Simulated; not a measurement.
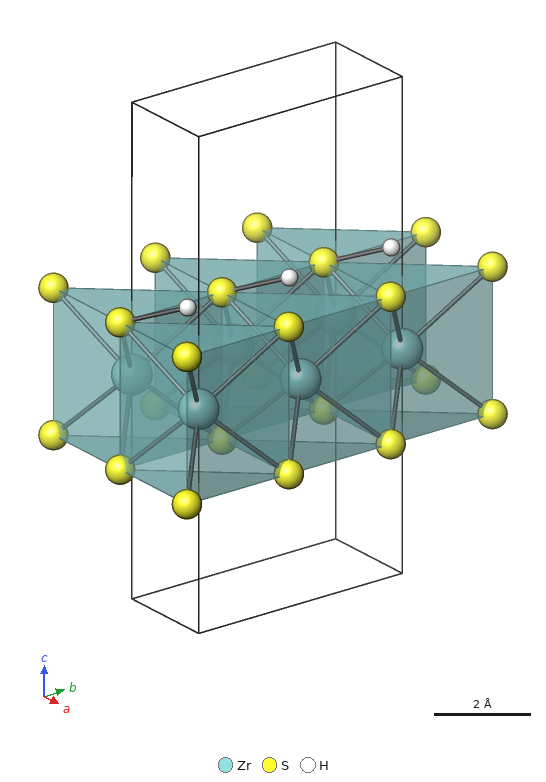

Figure 1. The starting structure (polyhedral view of the 1 × 2 repeat of the cell, with the vacuum cut short, seen slightly off an axis; polyhedra are completed across the faces of the cell). An atom can appear more than once, as a periodic image.

Geometry relaxation of ZrHS₂ (part 1 of 2)

System: ZrHS₂ (slab, 4 atoms in the cell).
Method: DFT PBE+D3(BJ), scalar-relativistic, plane waves, PAW, PAW set soft_1, spin-polarised.

The input holds or restrains some coordinates. Forces given for the steps count only the free coordinates.

### Input
```yaml
crystal:
  lattice:
    - [3.5417231155, 0.0, 0.0]
    - [-1.7708615578, 3.0672221911, 0.0]
    - [0.0, 0.0, 18.6514111569]
  atoms:
    - { symbol: Zr, position: [0.0, 0.0, 0.298942827] }
    - { symbol: S, position: [0.3333333333, 0.6666666667, 0.3834246694] }
    - { symbol: S, position: [0.3333333333, 0.6666666667, 0.2144609846] }
    - { symbol: H, position: [0.8333333333, 1.0, 0.4087312326], spin: 1.0 }
basis:
  ecutwfc: 420
kpoints:
  mp_grid: { grid: [9, 9, 1] }
hamiltonian:
  xc: pbe
  pseudopotentials: { kind: paw, paw: { folder: soft_1 } }
  dispersion: d3bj
scf:
  occupations: { method: gaussian, width: 0.05 }
output:
  forces: true
  eigenvalues: true
  populations: true
magnetization:
  spin_polarized: true
relax:
  adjacent_minimum: "off"
  f_tol: 0.025
  max_steps: 16
  constraints: [{ sites: [0, 1, 2] }, { sites: [3], fix: xy }]
efield:
  axis: 3
  dipole_correction: true
  ramp_width: 0.04
```

Launched with:
```bash
dft run input.yaml --threads 1 --pin off --max-ram 3072MiB --backend cpu --events-out ev --progress --plain --runs-dir out
```

### What the program printed
```
Engine: dft, aarch64-unknown-linux-gnu
Pseudopotentials: kind: paw
Pseudopotential: Zr, paw, valence charge 12, recommended cutoff 420 eV (normal), [file]
Pseudopotential: S, paw, valence charge 6, recommended cutoff 420 eV (normal), [file]
Pseudopotential: H, paw, valence charge 1, recommended cutoff 420 eV (normal), [file]
Functional definition: PBE
  parameter kappa = 0.804
  parameter beta = 0.06672455060314922
  exchange = pbe_x(kappa = kappa, mu = beta*pi^2/3)
  correlation = pbe_c(beta = beta)
Crystal: 4 atoms, lattice volume = 202.615 Å³
Basis set: ecut = 420 eV, 3909 PW (Γ), exchange–correlation on 48×48×250 points (8 copies of the dense FFT grid, shifted against one another)
Bands: 17, of which v1, the nominal top of the filled ones, is band 13 counted from 1 (12 counted from 0)
Symmetry: 1 space group operations
k-points: 41 of 81 (time reversal used)
Non-local potential: Zr, projectors of the file, l = 0: 3, l = 1: 2, l = 2: 2, l = 3: 1
Non-local potential: S, projectors of the file, l = 0: 2, l = 1: 2, l = 2: 1
Non-local potential: H, projectors of the file, l = 0: 2, l = 1: 1
PAW form: soft (Blöchl's): semilocal exchange-correlation on the pseudo side does not see the compensation charge
PAW one-centre angular grid: Zr, 590 points (default); XC on 64 Gauss nodes
PAW one-centre angular grid: S, 110 points (default); XC on 64 Gauss nodes
PAW one-centre angular grid: H, 110 points (default); XC on 64 Gauss nodes
Initial density: superposition of atomic densities (neutral atoms: chi_scale 0, normalization atom)
Starting moments: Σ|m| = 1 μB on 1 of 4 sites
Initial wavefunctions: pseudopotential atomic-orbital guess
Functional: x = pbe(κ = 0.804, μ = 0.2195149727645171), c = pbe(β = 0.06672455060314922)
SCF iter   1: F=—  HF=-6007.951671 eV  |F-HF|=—  |Δ(HF+E_count)|=         —  Δρ=1.62e-2 (↑1.62e-2 ↓1.55e-2)  dr2=3.02e0  dr2_m=1.84e-1  M=0.411 μB ∫|m|=0.495 μB  β_m=0.30  ethr=3.10e-3  p=0.000 e·Å  D=1.34e-6 V/Å  ΔV_dip=-0.00 eV  dr2_dipole=3.55e-1  V_vac-E_F(+/−)=6.96/6.96 eV  ⟨swp⟩=10.1  Hψ=10669  notcnv=0
efield: sawtooth ramp at fractional position 0.7916 (placed from the atoms, in the widest stretch of the axis that holds none; the zero of the levels goes with the place), width 0.0400; the density the first Hamiltonian is built on has a dipole p = 0.000 e·Å; the dipole correction subtracts the counter field D = 1.34e-6 V/Å, which shifts the + side's vacuum level by -0.00 eV against the − side's; the planar-averaged density in the ramp window peaks in size at 6.3e-7 e/Å³
preconditioner: auto → LDOS  [metal: Δε(μ)=0.008 eV  Ē_g=8.840 eV  σ=0.050 eV  W_gap=0.09  n_scr=10 (ndim 8)  ℏωp=10.8 eV  f_vac=0.620  D(μ)=3.43/eV (n_scr^D=10)]
spin=Collinear: LDOS preconditioning applied to the charge; magnetization (m = ρ↑ − ρ↓) channel mixes plain (no charge-response kernel on spin).
SCF iter   2: F=—  HF=-6007.717321 eV  |F-HF|=—  |Δ(HF+E_count)|=   2.34e-1  Δρ=1.15e-2 (↑1.13e-2 ↓1.15e-2)  dr2=1.26e0  dr2_m=1.23e-1  M=0.390 μB ∫|m|=0.445 μB  β_m=0.30  ethr=3.10e-3  p=0.024 e·Å  D=2.15e-2 V/Å  ΔV_dip=-0.40 eV  dr2_dipole=1.96e-1  V_vac-E_F(+/−)=6.15/6.55 eV  ⟨swp⟩=2.5  Hψ=2925  notcnv=0  defer=22  κ⁻¹=1.0e0(r=1)
SCF iter   3: F=—  HF=-6007.623516 eV  |F-HF|=—  |Δ(HF+E_count)|=   9.38e-2  Δρ=7.87e-3 (↑7.17e-3 ↓7.87e-3)  dr2=2.59e-1  dr2_m=7.51e-2  M=0.398 μB ∫|m|=0.434 μB  β_m=0.30  ethr=3.10e-3  p=0.067 e·Å  D=6.01e-2 V/Å  ΔV_dip=-1.12 eV  dr2_dipole=3.43e-2  V_vac-E_F(+/−)=5.00/6.12 eV  ⟨swp⟩=2.8  Hψ=2368  notcnv=0  defer=22  κ⁻¹=1.4e-2(r=2)
SCF iter   4: F=—  HF=-6007.677139 eV  |F-HF|=—  |Δ(HF+E_count)|=   5.36e-2  Δρ=5.50e-3 (↑5.18e-3 ↓5.50e-3)  dr2=1.71e-2  dr2_m=4.99e-2  M=0.338 μB ∫|m|=0.369 μB  β_m=0.30  ethr=1.03e-3  p=0.097 e·Å  D=8.70e-2 V/Å  ΔV_dip=-1.62 eV  dr2_dipole=6.54e-4  V_vac-E_F(+/−)=4.66/6.28 eV  ⟨swp⟩=3.1  Hψ=2845  notcnv=0  defer=21  κ⁻¹=2.2e-3(r=3)
SCF iter   5: F=—  HF=-6007.722146 eV  |F-HF|=—  |Δ(HF+E_count)|=   4.50e-2  Δρ=4.58e-3 (↑4.22e-3 ↓4.58e-3)  dr2=7.73e-3  dr2_m=3.43e-2  M=0.277 μB ∫|m|=0.307 μB  β_m=0.30  ethr=6.85e-5  p=0.100 e·Å  D=8.97e-2 V/Å  ΔV_dip=-1.67 eV  dr2_dipole=1.54e-7  V_vac-E_F(+/−)=4.63/6.30 eV  ⟨swp⟩=2.2  Hψ=2279  notcnv=0  defer=20  κ⁻¹=5.9e-4(r=4)
SCF iter   6: F=—  HF=-6007.752605 eV  |F-HF|=—  |Δ(HF+E_count)|=   3.05e-2  Δρ=3.76e-3 (↑3.37e-3 ↓3.76e-3)  dr2=1.53e-3  dr2_m=2.34e-2  M=0.226 μB ∫|m|=0.255 μB  β_m=0.30  ethr=3.09e-5  p=0.097 e·Å  D=8.66e-2 V/Å  ΔV_dip=-1.62 eV  dr2_dipole=4.26e-6  V_vac-E_F(+/−)=4.75/6.37 eV  ⟨swp⟩=2.0  Hψ=2406  notcnv=0  defer=20  κ⁻¹=3.0e-5(r=5)
SCF iter   7: F=—  HF=-6007.771587 eV  |F-HF|=—  |Δ(HF+E_count)|=   1.90e-2  Δρ=3.13e-3 (↑2.75e-3 ↓3.13e-3)  dr2=9.87e-4  dr2_m=1.59e-2  M=0.180 μB ∫|m|=0.208 μB  β_m=0.30  ethr=6.12e-6  p=0.097 e·Å  D=8.69e-2 V/Å  ΔV_dip=-1.62 eV  dr2_dipole=3.25e-5  V_vac-E_F(+/−)=4.76/6.38 eV  ⟨swp⟩=2.4  Hψ=2336  notcnv=0  defer=20  κ⁻¹=2.9e-5(r=6)
SCF iter   8: F=—  HF=-6007.784574 eV  |F-HF|=—  |Δ(HF+E_count)|=   1.30e-2  Δρ=2.56e-3 (↑2.31e-3 ↓2.56e-3)  dr2=3.09e-4  dr2_m=1.10e-2  M=0.138 μB ∫|m|=0.166 μB  β_m=0.54  ethr=3.95e-6  p=0.096 e·Å  D=8.60e-2 V/Å  ΔV_dip=-1.60 eV  dr2_dipole=2.03e-7  V_vac-E_F(+/−)=4.79/6.39 eV  ⟨swp⟩=2.1  Hψ=2239  notcnv=0  defer=20
Mixer restart at iter 8: flushing history
spin-set hold released at iteration 8 (site moments contracting): the magnetisation degrees of freedom join the quasi-Newton model from the next iteration; the mixer history was flushed
SCF iter   9: F=—  HF=-6007.798618 eV  |F-HF|=—  |Δ(HF+E_count)|=   1.40e-2  Δρ=1.81e-3 (↑1.57e-3 ↓1.81e-3)  dr2=2.62e-4  dr2_m=5.26e-3  M=0.081 μB ∫|m|=0.108 μB  β_m=0.63  ethr=1.24e-6  p=0.097 e·Å  D=8.62e-2 V/Å  ΔV_dip=-1.61 eV  dr2_dipole=8.58e-6  V_vac-E_F(+/−)=4.79/6.39 eV  ⟨swp⟩=3.3  Hψ=3012  notcnv=0  defer=20
density mixer auto → msr1: a metal under ldos (density of states about μ 0.81 of a free-electron gas's, 10 screened modes)
SCF iter  10: F=—  HF=-6007.811209 eV  |F-HF|=—  |Δ(HF+E_count)|=   1.26e-2  Δρ=3.08e-4 (↑3.08e-4 ↓2.32e-4)  dr2=1.19e-4  dr2_m=1.24e-4  M=0.008 μB ∫|m|=0.016 μB  β_m=0.67  ethr=1.05e-6  p=0.097 e·Å  D=8.63e-2 V/Å  ΔV_dip=-1.61 eV  dr2_dipole=1.90e-5  V_vac-E_F(+/−)=4.79/6.40 eV  ⟨swp⟩=4.1  Hψ=3922  notcnv=0  defer=21
SCF iter  11: F=—  HF=-6007.811490 eV  |F-HF|=—  |Δ(HF+E_count)|=   2.81e-4  Δρ=1.39e-4 (↑1.03e-4 ↓1.39e-4)  dr2=1.88e-5  dr2_m=2.38e-5  M=0.009 μB ∫|m|=0.013 μB  β_m=0.78  ethr=4.76e-7  p=0.096 e·Å  D=8.58e-2 V/Å  ΔV_dip=-1.60 eV  dr2_dipole=1.36e-7  V_vac-E_F(+/−)=4.79/6.39 eV  ⟨swp⟩=2.1  Hψ=2320  notcnv=0  defer=21
SCF iter  12: F=—  HF=-6007.811585 eV  |F-HF|=—  |Δ(HF+E_count)|=   9.58e-5  Δρ=5.23e-5 (↑4.99e-5 ↓5.23e-5)  dr2=1.29e-5  dr2_m=4.15e-6  M=0.004 μB ∫|m|=0.006 μB  β_m=0.70  ethr=6.25e-8  p=0.096 e·Å  D=8.61e-2 V/Å  ΔV_dip=-1.61 eV  dr2_dipole=2.49e-6  V_vac-E_F(+/−)=4.79/6.39 eV  ⟨swp⟩=12.5  Hψ=8514  notcnv=0
SCF iter  13: F=—  HF=-6007.811597 eV  |F-HF|=—  |Δ(HF+E_count)|=   1.11e-5  Δρ=2.79e-5 (↑2.62e-5 ↓2.79e-5)  dr2=1.93e-7  dr2_m=1.33e-6  M=0.002 μB ∫|m|=0.003 μB  β_m=0.85  ethr=5.14e-8  p=0.096 e·Å  D=8.58e-2 V/Å  ΔV_dip=-1.60 eV  dr2_dipole=1.34e-8  V_vac-E_F(+/−)=4.79/6.39 eV  ⟨swp⟩=7.5  Hψ=6635  notcnv=0
SCF iter  14: F=—  HF=-6007.811602 eV  |F-HF|=—  |Δ(HF+E_count)|=   5.36e-6  Δρ=1.05e-5 (↑9.93e-6 ↓1.05e-5)  dr2=1.50e-7  dr2_m=1.72e-7  M=0.001 μB ∫|m|=0.001 μB  β_m=0.87  ethr=7.72e-10  p=0.096 e·Å  D=8.59e-2 V/Å  ΔV_dip=-1.60 eV  dr2_dipole=9.22e-9  V_vac-E_F(+/−)=4.79/6.39 eV  ⟨swp⟩=5.8  Hψ=5816  notcnv=0
SCF iter  15: F=—  HF=-6007.811603 eV  |F-HF|=—  |Δ(HF+E_count)|=   7.36e-7  Δρ=3.01e-6 (↑3.01e-6 ↓3.01e-6)  dr2=1.34e-8  dr2_m=1.45e-8  M=0.000 μB ∫|m|=0.000 μB  β_m=0.85  ethr=6.01e-10  p=0.096 e·Å  D=8.59e-2 V/Å  ΔV_dip=-1.60 eV  dr2_dipole=1.05e-10  V_vac-E_F(+/−)=4.79/6.39 eV  ⟨swp⟩=4.8  Hψ=5178  notcnv=0
SCF iter  16: F=-6007.811603 eV  HF=-6007.811603 eV  |F-HF|=6.34e-9  |Δ(HF+E_count)|=   5.98e-8  Δρ=1.17e-6 (↑1.17e-6 ↓1.14e-6)  dr2=5.08e-10  dr2_m=2.35e-9  M=0.000 μB ∫|m|=0.000 μB  ethr=5.38e-11  p=0.096 e·Å  D=8.59e-2 V/Å  ΔV_dip=-1.60 eV  dr2_dipole=6.52e-13  V_vac-E_F(+/−)=4.79/6.39 eV  ⟨swp⟩=2.6  Hψ=2860  notcnv=0
WARN: the starting moments were not kept: the SCF closed with an absolute magnetisation of 1.1e-4 μB, where they sum to 1 μB in size (1 site). That is at most 0.1 of that sum. Measured as dr2_m measures the in/out step, that magnetisation stands 1.2e-9 eV from none, at or under the dr2_threshold of 1.6e-5 eV: it is no larger than a step whose dr2_m would equal this threshold. The system may hold no moment; this SCF shows only that its start led to no more than that. To try another start: raise the starting moments (crystal.atoms[].spin, magnetization.per_species, magnetization.initial_magnetization, or on a non-collinear deck that types none of these the spinor_matrix: blocks that start its atoms; where the total moment is fixed, keep their sum and leave initial_magnetization as it is; typed ones take the place of any that the run laid by itself, positive ones on a crystal's lanthanoids without a Hubbard term where scf.initial_density.shell_occupations: [] is typed) or, if the notice of its spin-set hold's release reads "site moments contracting" or "site moments show no strong build", lengthen the hold (scf.mixing.spin_hold: { on: { confirm: 4 } }). Each may lead to a state that holds a moment. A second SCF, from the converged charge density, with the starting moments and any scf.initial_density.shell_occupations laid on it anew, would have followed, and was not run: the deck does not ask for one (magnetization.retry_lost_moments is false, the default). To let it run, set magnetization.retry_lost_moments: true and run the deck again, where that key's refused combinations let it; where memory then withholds it, that run's warning says so.
SCF 1 converged in 16 iterations: F = -6007.811603 eV  dr2 = 5.08e-10
  greatest PAW one-centre occupation: 0.997 electrons in one spin orbital (limit 2), on the Zr atom at site 0 (counted from 0), in its partial waves of l = 0
relax step   1: F+E_penalty+E_count = -6007.81160271 eV  Δ(F+E_penalty+E_count) = +0.000e0 eV  max|allowed force component| = 3.709e-1 eV/Å  Δτ_max = 0.0000 Å  (16 SCF iters, dr2 threshold 1.56e-5 eV, accepted)
Initial density: handed on by an earlier stage of this run
Starting moments: Σ|m| = 1 μB on 1 of 4 sites; this step starts from the density that it was given
Initial wavefunctions: those handed on with the density
iter 1 solved again at ethr=5.72e-5 eV; its pass at ethr=3.10e-3 eV (dr2=1.43e-2 eV) is discarded
SCF iter   1: F=—  HF=-6007.745718 eV  |F-HF|=—  |Δ(HF+E_count)|=         —  Δρ=4.54e-3 (↑2.98e-3 ↓4.54e-3)  dr2=1.52e-2  dr2_m=2.36e-2  M=0.026 μB ∫|m|=0.071 μB  β_m=0.30  ethr=5.72e-5  p=0.096 e·Å  D=8.58e-2 V/Å  ΔV_dip=-1.60 eV  dr2_dipole=1.35e-3  V_vac-E_F(+/−)=4.86/6.47 eV  ⟨swp⟩=2.1  Hψ=6659  notcnv=0  defer=19
efield: sawtooth ramp at fractional position 0.7916 (handed on by an earlier solve), width 0.0400; the density the first Hamiltonian is built on has a dipole p = 0.096 e·Å; the dipole correction subtracts the counter field D = 8.58e-2 V/Å, which shifts the + side's vacuum level by -1.60 eV against the − side's; the planar-averaged density in the ramp window peaks in size at 1.2e-6 e/Å³
preconditioner: auto → LDOS  [metal: Δε(μ)=0.038 eV  Ē_g=8.468 eV  σ=0.050 eV  W_gap=0.40  n_scr=10 (ndim 8)  ℏωp=10.8 eV  f_vac=0.637  D(μ)=1.72/eV (n_scr^D=6)]
spin=Collinear: LDOS preconditioning applied to the charge; magnetization (m = ρ↑ − ρ↓) channel mixes plain (no charge-response kernel on spin).
SCF iter   2: F=—  HF=-6007.779981 eV  |F-HF|=—  |Δ(HF+E_count)|=   3.43e-2  Δρ=3.38e-3 (↑2.21e-3 ↓3.38e-3)  dr2=8.02e-3  dr2_m=1.33e-2  M=0.021 μB ∫|m|=0.057 μB  β_m=0.65  ethr=5.72e-5  p=0.094 e·Å  D=8.37e-2 V/Å  ΔV_dip=-1.56 eV  dr2_dipole=7.88e-4  V_vac-E_F(+/−)=4.90/6.46 eV  ⟨swp⟩=2.0  Hψ=2200  notcnv=0  defer=19
density mixer auto → msr1: a metal under ldos (density of states about μ 0.83 of a free-electron gas's, 10 screened modes)
SCF iter   3: F=—  HF=-6007.822995 eV  |F-HF|=—  |Δ(HF+E_count)|=   4.30e-2  Δρ=3.30e-4 (↑3.30e-4 ↓3.14e-4)  dr2=5.56e-4  dr2_m=1.03e-4  M=0.008 μB ∫|m|=0.014 μB  β_m=0.71  ethr=3.21e-5  p=0.089 e·Å  D=7.91e-2 V/Å  ΔV_dip=-1.48 eV  dr2_dipole=5.67e-5  V_vac-E_F(+/−)=4.95/6.43 eV  ⟨swp⟩=2.7  Hψ=2578  notcnv=0  defer=19
SCF iter   4: F=—  HF=-6007.823320 eV  |F-HF|=—  |Δ(HF+E_count)|=   3.26e-4  Δρ=1.52e-4 (↑1.52e-4 ↓1.18e-4)  dr2=1.02e-4  dr2_m=1.06e-5  M=0.005 μB ∫|m|=0.007 μB  β_m=0.71  ethr=2.22e-6  p=0.088 e·Å  D=7.83e-2 V/Å  ΔV_dip=-1.46 eV  dr2_dipole=5.40e-7  V_vac-E_F(+/−)=4.97/6.43 eV  ⟨swp⟩=2.4  Hψ=2144  notcnv=0  defer=19
SCF iter   5: F=—  HF=-6007.823355 eV  |F-HF|=—  |Δ(HF+E_count)|=   3.45e-5  Δρ=5.82e-5 (↑5.82e-5 ↓5.26e-5)  dr2=2.69e-5  dr2_m=1.58e-6  M=0.003 μB ∫|m|=0.003 μB  β_m=0.76  ethr=4.08e-7  p=0.088 e·Å  D=7.88e-2 V/Å  ΔV_dip=-1.47 eV  dr2_dipole=2.39e-6  V_vac-E_F(+/−)=4.96/6.43 eV  ⟨swp⟩=2.0  Hψ=2055  notcnv=0  defer=19
iter 6 did not close the SCF: its close was put off for a magnetic moment that had not settled (scf_convergence_deferred on its scf_iter line)
SCF iter   6: F=-6007.823360 eV  HF=-6007.823359 eV  |F-HF|=1.09e-6  |Δ(HF+E_count)|=   4.45e-6  Δρ=1.90e-5 (↑1.90e-5 ↓1.70e-5)  dr2=1.07e-6  dr2_m=3.63e-7  M=0.001 μB ∫|m|=0.001 μB  β_m=0.88  ethr=3.44e-8  p=0.088 e·Å  D=7.87e-2 V/Å  ΔV_dip=-1.47 eV  dr2_dipole=8.83e-8  V_vac-E_F(+/−)=4.96/6.43 eV  ⟨swp⟩=10.4  Hψ=8025  notcnv=0
iter 7 did not close the SCF: its close was put off for a magnetic moment that had not settled (scf_convergence_deferred on its scf_iter line)
SCF iter   7: F=-6007.823361 eV  HF=-6007.823361 eV  |F-HF|=1.99e-9  |Δ(HF+E_count)|=   2.02e-6  Δρ=5.82e-6 (↑5.82e-6 ↓5.03e-6)  dr2=1.55e-7  dr2_m=3.57e-8  M=0.000 μB ∫|m|=0.001 μB  β_m=0.84  ethr=4.28e-9  p=0.088 e·Å  D=7.87e-2 V/Å  ΔV_dip=-1.47 eV  dr2_dipole=2.73e-11  V_vac-E_F(+/−)=4.96/6.43 eV  ⟨swp⟩=2.3  Hψ=5001  notcnv=0
iter 8 did not close the SCF: its close was put off for a magnetic moment that had not settled (scf_convergence_deferred on its scf_iter line)
SCF iter   8: F=-6007.823361 eV  HF=-6007.823361 eV  |F-HF|=2.85e-8  |Δ(HF+E_count)|=   9.91e-8  Δρ=2.75e-6 (↑2.21e-6 ↓2.75e-6)  dr2=9.52e-9  dr2_m=9.99e-9  M=0.000 μB ∫|m|=0.000 μB  β_m=0.90  ethr=6.21e-10  p=0.088 e·Å  D=7.86e-2 V/Å  ΔV_dip=-1.47 eV  dr2_dipole=7.63e-10  V_vac-E_F(+/−)=4.96/6.43 eV  ⟨swp⟩=1.1  Hψ=3802  notcnv=0
SCF iter   9: F=-6007.823361 eV  HF=-6007.823361 eV  |F-HF|=4.90e-9  |Δ(HF+E_count)|=   4.93e-8  Δρ=1.03e-6 (↑1.03e-6 ↓9.42e-7)  dr2=8.15e-10  dr2_m=1.66e-9  M=0.000 μB ∫|m|=0.000 μB  ethr=3.81e-11  p=0.088 e·Å  D=7.86e-2 V/Å  ΔV_dip=-1.47 eV  dr2_dipole=2.96e-11  V_vac-E_F(+/−)=4.96/6.43 eV  ⟨swp⟩=1.0  Hψ=4741  notcnv=0
the starting moments were not kept: the SCF closed with an absolute magnetisation of 1.5e-4 μB, where they sum to 1 μB in size (1 site). That is at most 0.1 of that sum. Measured as dr2_m measures the in/out step, that magnetisation stands 2.4e-9 eV from none, at or under the dr2_threshold of 8.6e-6 eV: it is no larger than a step whose dr2_m would equal this threshold.
SCF 2 converged in 9 iterations: F = -6007.823361 eV  dr2 = 8.15e-10
relax step   2: F+E_penalty+E_count = -6007.82336146 eV  Δ(F+E_penalty+E_count) = -1.176e-2 eV  max|allowed force component| = 2.026e-1 eV/Å  Δτ_max = 0.1244 Å  (9 SCF iters, dr2 threshold 8.60e-6 eV, accepted)
```

The PBE+D3(BJ) relaxation behind this (4 atoms in its input) took 1.9 min on one thread of Arm Neoverse V2, with a peak memory of 0.54 GiB. The host was shared, so the time is rough. The program was a development build.
